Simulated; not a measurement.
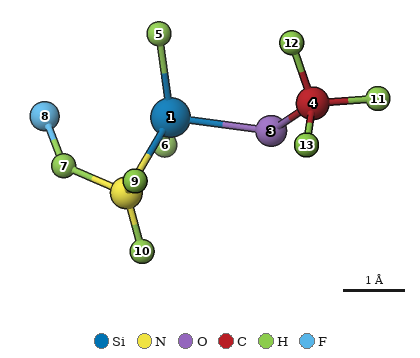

Figure 1. The starting structure (ball-and-stick view, seen at a tilt; atoms are numbered from 1 in the order of the input). Bond lengths as drawn: C–H 1.10 to 1.11 Å, C–O 1.39 Å, F–H 1.18 Å, H–N 1.02 to 1.24 Å, H–Si 1.48 to 1.49 Å, N–Si 1.87 Å and O–Si 1.69 Å.

# Molecular dynamics, with input and output: CH₈FNOSi (part 1 of 5)

System: CH₈FNOSi.
Method: UKS PBE0-D4/def2-SVP.

It belongs to a series of runs on one base structure; here: dynamics from the highest image of the converged band. Figures and captions count atoms from 1; the log counts them from 0 in places.

**What the program printed**
```
Engine: dft, aarch64-unknown-linux-gnu
Functional definition: PBE0
  parameter a = 0.25
  parameter kappa = 0.804
  parameter beta = 0.06672455060314922
  exchange = (1 - a)*pbe_x(kappa = kappa, mu = beta*pi^2/3) + a*exact_x
  correlation = pbe_c(beta = beta)
1216 factors; integrals over basis functions are off by at most 3.5e-4 eV
mean field evaluation 1: about -15273.6370 eV, gradient 4.4e1 eV
mean field evaluation 2: about -15268.4402 eV, gradient 5.7e1 eV
mean field evaluation 4: about -15280.7615 eV, gradient 2.3e0 eV
mean field evaluation 8: about -15280.8007 eV, gradient 1.4e-1 eV
mean field evaluation 16: about -15280.8008 eV, gradient 7.5e-5 eV
mean field -15280.80078167 eV, -561.5590710275 hartree, gradient 7.5e-5 eV, S^2 0.000000; 0 other end points of the search recorded, 0 dependent functions left out
the calculation of the forces begins
reference -15280.80080734 eV, -561.5590719711 hartree; 26, 26 occupied and 88, 88 virtual orbitals, 1216 factors
md step     0: t =     0.00 fs  T =   300.0 K  F+E_penalty+E_count = -15280.99836535 eV  E_kin = 0.426558 eV  conserved = -15280.57180736 eV  (28 SCF iters)
these checks for a lower state are left out or cut short: starts, cluster_reference, orbital_swaps, neighbouring_geometries, increment
1216 factors; integrals over basis functions are off by at most 3.5e-4 eV
mean field -15280.78848395 eV, -561.5586190949 hartree, gradient 6.6e-6 eV, S^2 0.000000; 0 other end points of the search recorded, 0 dependent functions left out
the calculation of the forces begins
reference -15280.78850956 eV, -561.5586200358 hartree; 26, 26 occupied and 88, 88 virtual orbitals, 1216 factors
md step     1: t =     0.50 fs  T =   291.5 K  F+E_penalty+E_count = -15280.98608630 eV  E_kin = 0.414477 eV  conserved = -15280.57160978 eV  (31 SCF iters)
[... from here on the SCF iterations and repeated set-up lines of each step are left out, up to the last step ...]
md step     2: t =     1.00 fs  T =   268.5 K  F+E_penalty+E_count = -15280.95273167 eV  E_kin = 0.381745 eV  conserved = -15280.57098664 eV  (31 SCF iters)
md step     3: t =     1.50 fs  T =   237.7 K  F+E_penalty+E_count = -15280.90815084 eV  E_kin = 0.337963 eV  conserved = -15280.57018799 eV  (31 SCF iters)
md step     4: t =     2.00 fs  T =   207.7 K  F+E_penalty+E_count = -15280.86481585 eV  E_kin = 0.295252 eV  conserved = -15280.56956383 eV  (31 SCF iters)
md step     5: t =     2.50 fs  T =   185.0 K  F+E_penalty+E_count = -15280.83245169 eV  E_kin = 0.263077 eV  conserved = -15280.56937484 eV  (31 SCF iters)
md step     6: t =     3.00 fs  T =   171.9 K  F+E_penalty+E_count = -15280.81407794 eV  E_kin = 0.244444 eV  conserved = -15280.56963429 eV  (31 SCF iters)
md step     7: t =     3.50 fs  T =   165.7 K  F+E_penalty+E_count = -15280.80577132 eV  E_kin = 0.235645 eV  conserved = -15280.57012610 eV  (31 SCF iters)
md step     8: t =     4.00 fs  T =   161.3 K  F+E_penalty+E_count = -15280.79990694 eV  E_kin = 0.229338 eV  conserved = -15280.57056919 eV  (31 SCF iters)
md step     9: t =     4.50 fs  T =   153.8 K  F+E_penalty+E_count = -15280.78950276 eV  E_kin = 0.218738 eV  conserved = -15280.57076495 eV  (31 SCF iters)
md step    10: t =     5.00 fs  T =   141.2 K  F+E_penalty+E_count = -15280.77142227 eV  E_kin = 0.200782 eV  conserved = -15280.57064004 eV  (31 SCF iters)
md step    11: t =     5.50 fs  T =   124.8 K  F+E_penalty+E_count = -15280.74761712 eV  E_kin = 0.177382 eV  conserved = -15280.57023483 eV  (31 SCF iters)
md step    12: t =     6.00 fs  T =   108.9 K  F+E_penalty+E_count = -15280.72447583 eV  E_kin = 0.154780 eV  conserved = -15280.56969537 eV  (31 SCF iters)
md step    13: t =     6.50 fs  T =    99.3 K  F+E_penalty+E_count = -15280.71045004 eV  E_kin = 0.141199 eV  conserved = -15280.56925118 eV  (26 SCF iters)
md step    14: t =     7.00 fs  T =   100.8 K  F+E_penalty+E_count = -15280.71243009 eV  E_kin = 0.143300 eV  conserved = -15280.56912992 eV  (25 SCF iters)
md step    15: t =     7.50 fs  T =   114.5 K  F+E_penalty+E_count = -15280.73225707 eV  E_kin = 0.162831 eV  conserved = -15280.56942581 eV  (26 SCF iters)
md step    16: t =     8.00 fs  T =   137.4 K  F+E_penalty+E_count = -15280.76532709 eV  E_kin = 0.195300 eV  conserved = -15280.57002748 eV  (32 SCF iters)
md step    17: t =     8.50 fs  T =   162.9 K  F+E_penalty+E_count = -15280.80231206 eV  E_kin = 0.231633 eV  conserved = -15280.57067920 eV  (32 SCF iters)
md step    18: t =     9.00 fs  T =   184.3 K  F+E_penalty+E_count = -15280.83310999 eV  E_kin = 0.261995 eV  conserved = -15280.57111520 eV  (29 SCF iters)
md step    19: t =     9.50 fs  T =   196.8 K  F+E_penalty+E_count = -15280.85099851 eV  E_kin = 0.279829 eV  conserved = -15280.57116947 eV  (32 SCF iters)
md step    20: t =    10.00 fs  T =   200.0 K  F+E_penalty+E_count = -15280.85521393 eV  E_kin = 0.284374 eV  conserved = -15280.57084042 eV  (32 SCF iters)
md step    21: t =    10.50 fs  T =   197.4 K  F+E_penalty+E_count = -15280.85093343 eV  E_kin = 0.280628 eV  conserved = -15280.57030534 eV  (32 SCF iters)
md step    22: t =    11.00 fs  T =   194.5 K  F+E_penalty+E_count = -15280.84646857 eV  E_kin = 0.276610 eV  conserved = -15280.56985840 eV  (32 SCF iters)
md step    23: t =    11.50 fs  T =   196.2 K  F+E_penalty+E_count = -15280.84873447 eV  E_kin = 0.278986 eV  conserved = -15280.56974804 eV  (31 SCF iters)
md step    24: t =    12.00 fs  T =   203.6 K  F+E_penalty+E_count = -15280.85948127 eV  E_kin = 0.289470 eV  conserved = -15280.57001143 eV  (31 SCF iters)
md step    25: t =    12.50 fs  T =   214.0 K  F+E_penalty+E_count = -15280.87468718 eV  E_kin = 0.304221 eV  conserved = -15280.57046616 eV  (31 SCF iters)
md step    26: t =    13.00 fs  T =   222.5 K  F+E_penalty+E_count = -15280.88725069 eV  E_kin = 0.316387 eV  conserved = -15280.57086342 eV  (31 SCF iters)
md step    27: t =    13.50 fs  T =   224.9 K  F+E_penalty+E_count = -15280.89082448 eV  E_kin = 0.319793 eV  conserved = -15280.57103189 eV  (31 SCF iters)
md step    28: t =    14.00 fs  T =   219.2 K  F+E_penalty+E_count = -15280.88258896 eV  E_kin = 0.311672 eV  conserved = -15280.57091660 eV  (31 SCF iters)
md step    29: t =    14.50 fs  T =   206.6 K  F+E_penalty+E_count = -15280.86424907 eV  E_kin = 0.293700 eV  conserved = -15280.57054884 eV  (31 SCF iters)
md step    30: t =    15.00 fs  T =   191.0 K  F+E_penalty+E_count = -15280.84157135 eV  E_kin = 0.271543 eV  conserved = -15280.57002857 eV  (31 SCF iters)
md step    31: t =    15.50 fs  T =   178.1 K  F+E_penalty+E_count = -15280.82272596 eV  E_kin = 0.253199 eV  conserved = -15280.56952653 eV  (26 SCF iters)
md step    32: t =    16.00 fs  T =   173.2 K  F+E_penalty+E_count = -15280.81554560 eV  E_kin = 0.246304 eV  conserved = -15280.56924204 eV  (26 SCF iters)
md step    33: t =    16.50 fs  T =   179.4 K  F+E_penalty+E_count = -15280.82442568 eV  E_kin = 0.255121 eV  conserved = -15280.56930440 eV  (26 SCF iters)
md step    34: t =    17.00 fs  T =   196.0 K  F+E_penalty+E_count = -15280.84837915 eV  E_kin = 0.278697 eV  conserved = -15280.56968183 eV  (26 SCF iters)
md step    35: t =    17.50 fs  T =   219.0 K  F+E_penalty+E_count = -15280.88153400 eV  E_kin = 0.311338 eV  conserved = -15280.57019602 eV  (31 SCF iters)
md step    36: t =    18.00 fs  T =   242.8 K  F+E_penalty+E_count = -15280.91588129 eV  E_kin = 0.345260 eV  conserved = -15280.57062080 eV  (31 SCF iters)
md step    37: t =    18.50 fs  T =   263.0 K  F+E_penalty+E_count = -15280.94478467 eV  E_kin = 0.373997 eV  conserved = -15280.57078765 eV  (30 SCF iters)
md step    38: t =    19.00 fs  T =   277.8 K  F+E_penalty+E_count = -15280.96561919 eV  E_kin = 0.394972 eV  conserved = -15280.57064716 eV  (30 SCF iters)
md step    39: t =    19.50 fs  T =   288.5 K  F+E_penalty+E_count = -15280.98052391 eV  E_kin = 0.410230 eV  conserved = -15280.57029423 eV  (31 SCF iters)
md step    40: t =    20.00 fs  T =   298.9 K  F+E_penalty+E_count = -15280.99488073 eV  E_kin = 0.424934 eV  conserved = -15280.56994676 eV  (31 SCF iters)
md step    41: t =    20.50 fs  T =   312.3 K  F+E_penalty+E_count = -15281.01394733 eV  E_kin = 0.444106 eV  conserved = -15280.56984104 eV  (32 SCF iters)
md step    42: t =    21.00 fs  T =   330.0 K  F+E_penalty+E_count = -15281.03929525 eV  E_kin = 0.469219 eV  conserved = -15280.57007602 eV  (32 SCF iters)
md step    43: t =    21.50 fs  T =   349.4 K  F+E_penalty+E_count = -15281.06733146 eV  E_kin = 0.496791 eV  conserved = -15280.57053997 eV  (32 SCF iters)
md step    44: t =    22.00 fs  T =   365.7 K  F+E_penalty+E_count = -15281.09095688 eV  E_kin = 0.519962 eV  conserved = -15280.57099466 eV  (32 SCF iters)
md step    45: t =    22.50 fs  T =   374.1 K  F+E_penalty+E_count = -15281.10316196 eV  E_kin = 0.531933 eV  conserved = -15280.57122885 eV  (32 SCF iters)
md step    46: t =    23.00 fs  T =   372.2 K  F+E_penalty+E_count = -15281.10032400 eV  E_kin = 0.529179 eV  conserved = -15280.57114544 eV  (32 SCF iters)
md step    47: t =    23.50 fs  T =   360.8 K  F+E_penalty+E_count = -15281.08381928 eV  E_kin = 0.513060 eV  conserved = -15280.57075914 eV  (32 SCF iters)
md step    48: t =    24.00 fs  T =   344.4 K  F+E_penalty+E_count = -15281.05981448 eV  E_kin = 0.489635 eV  conserved = -15280.57017921 eV  (32 SCF iters)
md step    49: t =    24.50 fs  T =   329.1 K  F+E_penalty+E_count = -15281.03750421 eV  E_kin = 0.467910 eV  conserved = -15280.56959429 eV  (32 SCF iters)
md step    50: t =    25.00 fs  T =   321.3 K  F+E_penalty+E_count = -15281.02608882 eV  E_kin = 0.456858 eV  conserved = -15280.56923032 eV  (32 SCF iters)
md step    51: t =    25.50 fs  T =   324.9 K  F+E_penalty+E_count = -15281.03125959 eV  E_kin = 0.462013 eV  conserved = -15280.56924703 eV  (26 SCF iters)
md step    52: t =    26.00 fs  T =   339.8 K  F+E_penalty+E_count = -15281.05277948 eV  E_kin = 0.483146 eV  conserved = -15280.56963385 eV  (32 SCF iters)
md step    53: t =    26.50 fs  T =   361.8 K  F+E_penalty+E_count = -15281.08467957 eV  E_kin = 0.514476 eV  conserved = -15280.57020318 eV  (32 SCF iters)
md step    54: t =    27.00 fs  T =   385.0 K  F+E_penalty+E_count = -15281.11814790 eV  E_kin = 0.547453 eV  conserved = -15280.57069515 eV  (32 SCF iters)
md step    55: t =    27.50 fs  T =   404.2 K  F+E_penalty+E_count = -15281.14556735 eV  E_kin = 0.574666 eV  conserved = -15280.57090144 eV  (32 SCF iters, 3 dispersion substeps)
md step    56: t =    28.00 fs  T =   417.1 K  F+E_penalty+E_count = -15281.16377308 eV  E_kin = 0.593025 eV  conserved = -15280.57074808 eV  (32 SCF iters, 3 dispersion substeps)
md step    57: t =    28.50 fs  T =   425.4 K  F+E_penalty+E_count = -15281.17521984 eV  E_kin = 0.604899 eV  conserved = -15280.57032134 eV  (30 SCF iters, 3 dispersion substeps)
md step    58: t =    29.00 fs  T =   433.7 K  F+E_penalty+E_count = -15281.18657895 eV  E_kin = 0.616728 eV  conserved = -15280.56985116 eV  (32 SCF iters, 3 dispersion substeps)
md step    59: t =    29.50 fs  T =   447.0 K  F+E_penalty+E_count = -15281.20513834 eV  E_kin = 0.635530 eV  conserved = -15280.56960864 eV  (32 SCF iters, 3 dispersion substeps)
md step    60: t =    30.00 fs  T =   467.6 K  F+E_penalty+E_count = -15281.23464800 eV  E_kin = 0.664905 eV  conserved = -15280.56974287 eV  (31 SCF iters, 3 dispersion substeps)
md step    61: t =    30.50 fs  T =   494.3 K  F+E_penalty+E_count = -15281.27304633 eV  E_kin = 0.702862 eV  conserved = -15280.57018402 eV  (30 SCF iters, 3 dispersion substeps)
md step    62: t =    31.00 fs  T =   522.4 K  F+E_penalty+E_count = -15281.31346411 eV  E_kin = 0.742751 eV  conserved = -15280.57071318 eV  (31 SCF iters, 3 dispersion substeps)
md step    63: t =    31.50 fs  T =   546.1 K  F+E_penalty+E_count = -15281.34753073 eV  E_kin = 0.776414 eV  conserved = -15280.57111720 eV  (30 SCF iters, 3 dispersion substeps)
md step    64: t =    32.00 fs  T =   560.9 K  F+E_penalty+E_count = -15281.36873069 eV  E_kin = 0.797451 eV  conserved = -15280.57127934 eV  (31 SCF iters, 3 dispersion substeps)
md step    65: t =    32.50 fs  T =   564.9 K  F+E_penalty+E_count = -15281.37437695 eV  E_kin = 0.803205 eV  conserved = -15280.57117178 eV  (31 SCF iters, 3 dispersion substeps)
md step    66: t =    33.00 fs  T =   559.3 K  F+E_penalty+E_count = -15281.36614151 eV  E_kin = 0.795310 eV  conserved = -15280.57083138 eV  (31 SCF iters, 3 dispersion substeps)
md step    67: t =    33.50 fs  T =   547.9 K  F+E_penalty+E_count = -15281.34943191 eV  E_kin = 0.779064 eV  conserved = -15280.57036810 eV  (31 SCF iters, 3 dispersion substeps)
md step    68: t =    34.00 fs  T =   535.6 K  F+E_penalty+E_count = -15281.33156241 eV  E_kin = 0.761598 eV  conserved = -15280.56996486 eV  (30 SCF iters, 3 dispersion substeps)
md step    69: t =    34.50 fs  T =   526.8 K  F+E_penalty+E_count = -15281.31887044 eV  E_kin = 0.749065 eV  conserved = -15280.56980514 eV  (31 SCF iters, 3 dispersion substeps)
md step    70: t =    35.00 fs  T =   523.2 K  F+E_penalty+E_count = -15281.31391764 eV  E_kin = 0.743960 eV  conserved = -15280.56995793 eV  (31 SCF iters, 3 dispersion substeps)
md step    71: t =    35.50 fs  T =   523.3 K  F+E_penalty+E_count = -15281.31445399 eV  E_kin = 0.744128 eV  conserved = -15280.57032591 eV  (31 SCF iters, 3 dispersion substeps)
md step    72: t =    36.00 fs  T =   523.4 K  F+E_penalty+E_count = -15281.31488986 eV  E_kin = 0.744181 eV  conserved = -15280.57070852 eV  (30 SCF iters, 3 dispersion substeps)
md step    73: t =    36.50 fs  T =   519.4 K  F+E_penalty+E_count = -15281.30936693 eV  E_kin = 0.738452 eV  conserved = -15280.57091530 eV  (30 SCF iters, 3 dispersion substeps)
md step    74: t =    37.00 fs  T =   509.1 K  F+E_penalty+E_count = -15281.29473469 eV  E_kin = 0.723889 eV  conserved = -15280.57084527 eV  (31 SCF iters, 3 dispersion substeps)
md step    75: t =    37.50 fs  T =   493.5 K  F+E_penalty+E_count = -15281.27215670 eV  E_kin = 0.701641 eV  conserved = -15280.57051531 eV  (31 SCF iters, 3 dispersion substeps)
md step    76: t =    38.00 fs  T =   476.0 K  F+E_penalty+E_count = -15281.24681407 eV  E_kin = 0.676749 eV  conserved = -15280.57006461 eV  (31 SCF iters, 3 dispersion substeps)
md step    77: t =    38.50 fs  T =   461.4 K  F+E_penalty+E_count = -15281.22571768 eV  E_kin = 0.656010 eV  conserved = -15280.56970767 eV  (30 SCF iters, 3 dispersion substeps)
md step    78: t =    39.00 fs  T =   453.5 K  F+E_penalty+E_count = -15281.21439593 eV  E_kin = 0.644765 eV  conserved = -15280.56963046 eV  (31 SCF iters, 3 dispersion substeps)
md step    79: t =    39.50 fs  T =   453.1 K  F+E_penalty+E_count = -15281.21406863 eV  E_kin = 0.644192 eV  conserved = -15280.56987713 eV  (31 SCF iters, 3 dispersion substeps)
md step    80: t =    40.00 fs  T =   457.6 K  F+E_penalty+E_count = -15281.22096815 eV  E_kin = 0.650639 eV  conserved = -15280.57032953 eV  (31 SCF iters, 3 dispersion substeps)
md step    81: t =    40.50 fs  T =   462.3 K  F+E_penalty+E_count = -15281.22812935 eV  E_kin = 0.657341 eV  conserved = -15280.57078883 eV  (31 SCF iters, 3 dispersion substeps)
md step    82: t =    41.00 fs  T =   462.3 K  F+E_penalty+E_count = -15281.22842171 eV  E_kin = 0.657334 eV  conserved = -15280.57108787 eV  (31 SCF iters, 3 dispersion substeps)
md step    83: t =    41.50 fs  T =   454.4 K  F+E_penalty+E_count = -15281.21721339 eV  E_kin = 0.646079 eV  conserved = -15280.57113451 eV  (31 SCF iters, 3 dispersion substeps)
md step    84: t =    42.00 fs  T =   438.1 K  F+E_penalty+E_count = -15281.19387415 eV  E_kin = 0.622958 eV  conserved = -15280.57091601 eV  (31 SCF iters, 3 dispersion substeps)
md step    85: t =    42.50 fs  T =   416.0 K  F+E_penalty+E_count = -15281.16196646 eV  E_kin = 0.591464 eV  conserved = -15280.57050276 eV  (31 SCF iters, 3 dispersion substeps)
md step    86: t =    43.00 fs  T =   392.4 K  F+E_penalty+E_count = -15281.12805583 eV  E_kin = 0.558002 eV  conserved = -15280.57005379 eV  (31 SCF iters, 3 dispersion substeps)
md step    87: t =    43.50 fs  T =   372.3 K  F+E_penalty+E_count = -15281.09918350 eV  E_kin = 0.529416 eV  conserved = -15280.56976706 eV  (31 SCF iters, 3 dispersion substeps)
md step    88: t =    44.00 fs  T =   358.7 K  F+E_penalty+E_count = -15281.07982064 eV  E_kin = 0.510049 eV  conserved = -15280.56977134 eV  (31 SCF iters, 3 dispersion substeps)
md step    89: t =    44.50 fs  T =   351.6 K  F+E_penalty+E_count = -15281.06991671 eV  E_kin = 0.499874 eV  conserved = -15280.57004230 eV  (31 SCF iters, 3 dispersion substeps)
md step    90: t =    45.00 fs  T =   348.0 K  F+E_penalty+E_count = -15281.06528659 eV  E_kin = 0.494869 eV  conserved = -15280.57041726 eV  (31 SCF iters, 3 dispersion substeps)
md step    91: t =    45.50 fs  T =   344.2 K  F+E_penalty+E_count = -15281.06008917 eV  E_kin = 0.489390 eV  conserved = -15280.57069867 eV  (31 SCF iters, 3 dispersion substeps)
md step    92: t =    46.00 fs  T =   337.0 K  F+E_penalty+E_count = -15281.04990536 eV  E_kin = 0.479159 eV  conserved = -15280.57074589 eV  (31 SCF iters, 3 dispersion substeps)
md step    93: t =    46.50 fs  T =   326.0 K  F+E_penalty+E_count = -15281.03397765 eV  E_kin = 0.463460 eV  conserved = -15280.57051718 eV  (31 SCF iters, 3 dispersion substeps)
md step    94: t =    47.00 fs  T =   313.5 K  F+E_penalty+E_count = -15281.01587757 eV  E_kin = 0.445795 eV  conserved = -15280.57008306 eV  (30 SCF iters, 3 dispersion substeps)
md step    95: t =    47.50 fs  T =   304.3 K  F+E_penalty+E_count = -15281.00236075 eV  E_kin = 0.432740 eV  conserved = -15280.56962049 eV  (31 SCF iters, 3 dispersion substeps)
md step    96: t =    48.00 fs  T =   303.3 K  F+E_penalty+E_count = -15281.00056882 eV  E_kin = 0.431213 eV  conserved = -15280.56935547 eV  (31 SCF iters, 3 dispersion substeps)
md step    97: t =    48.50 fs  T =   313.1 K  F+E_penalty+E_count = -15281.01456763 eV  E_kin = 0.445131 eV  conserved = -15280.56943692 eV  (30 SCF iters, 3 dispersion substeps)
md step    98: t =    49.00 fs  T =   332.8 K  F+E_penalty+E_count = -15281.04307712 eV  E_kin = 0.473236 eV  conserved = -15280.56984089 eV  (31 SCF iters, 3 dispersion substeps)
md step    99: t =    49.50 fs  T =   358.3 K  F+E_penalty+E_count = -15281.07980595 eV  E_kin = 0.509412 eV  conserved = -15280.57039421 eV  (31 SCF iters, 3 dispersion substeps)
md step   100: t =    50.00 fs  T =   383.4 K  F+E_penalty+E_count = -15281.11605902 eV  E_kin = 0.545168 eV  conserved = -15280.57089129 eV  (31 SCF iters, 3 dispersion substeps)
md step   101: t =    50.50 fs  T =   402.8 K  F+E_penalty+E_count = -15281.14394878 eV  E_kin = 0.572768 eV  conserved = -15280.57118128 eV  (31 SCF iters, 3 dispersion substeps)
md step   102: t =    51.00 fs  T =   413.3 K  F+E_penalty+E_count = -15281.15884958 eV  E_kin = 0.587665 eV  conserved = -15280.57118501 eV  (31 SCF iters, 3 dispersion substeps)
md step   103: t =    51.50 fs  T =   414.8 K  F+E_penalty+E_count = -15281.16068621 eV  E_kin = 0.589782 eV  conserved = -15280.57090398 eV  (31 SCF iters, 3 dispersion substeps)
md step   104: t =    52.00 fs  T =   410.3 K  F+E_penalty+E_count = -15281.15385400 eV  E_kin = 0.583405 eV  conserved = -15280.57044888 eV  (30 SCF iters, 3 dispersion substeps)
md step   105: t =    52.50 fs  T =   404.6 K  F+E_penalty+E_count = -15281.14537012 eV  E_kin = 0.575327 eV  conserved = -15280.57004336 eV  (31 SCF iters, 3 dispersion substeps)
md step   106: t =    53.00 fs  T =   401.9 K  F+E_penalty+E_count = -15281.14142657 eV  E_kin = 0.571515 eV  conserved = -15280.56991122 eV  (30 SCF iters, 3 dispersion substeps)
md step   107: t =    53.50 fs  T =   403.6 K  F+E_penalty+E_count = -15281.14402908 eV  E_kin = 0.573908 eV  conserved = -15280.57012097 eV  (31 SCF iters, 3 dispersion substeps)
md step   108: t =    54.00 fs  T =   407.5 K  F+E_penalty+E_count = -15281.14997070 eV  E_kin = 0.579435 eV  conserved = -15280.57053549 eV  (31 SCF iters, 3 dispersion substeps)
md step   109: t =    54.50 fs  T =   409.3 K  F+E_penalty+E_count = -15281.15288180 eV  E_kin = 0.581968 eV  conserved = -15280.57091359 eV  (31 SCF iters, 3 dispersion substeps)
md step   110: t =    55.00 fs  T =   405.0 K  F+E_penalty+E_count = -15281.14690056 eV  E_kin = 0.575844 eV  conserved = -15280.57105690 eV  (31 SCF iters, 3 dispersion substeps)
md step   111: t =    55.50 fs  T =   393.1 K  F+E_penalty+E_count = -15281.12978643 eV  E_kin = 0.558898 eV  conserved = -15280.57088819 eV  (31 SCF iters, 3 dispersion substeps)
md step   112: t =    56.00 fs  T =   375.4 K  F+E_penalty+E_count = -15281.10417620 eV  E_kin = 0.533714 eV  conserved = -15280.57046269 eV  (31 SCF iters, 3 dispersion substeps)
md step   113: t =    56.50 fs  T =   356.4 K  F+E_penalty+E_count = -15281.07671404 eV  E_kin = 0.506763 eV  conserved = -15280.56995065 eV  (31 SCF iters, 3 dispersion substeps)
md step   114: t =    57.00 fs  T =   341.7 K  F+E_penalty+E_count = -15281.05537675 eV  E_kin = 0.485801 eV  conserved = -15280.56957611 eV  (30 SCF iters, 3 dispersion substeps)
```

Cost: the PBE0-D4/def2-SVP dynamics run behind this (13 atoms in its input) needed 14 min on 4 threads of Arm Neoverse N1, with a peak memory of 0.37 GiB. Launch command: `dft run input.yaml --threads 4 --pin off --max-ram 5120MiB --backend cpu --events-out ev --progress --plain --runs-dir out`. The host was shared, so the time is rough. The program was a development build.
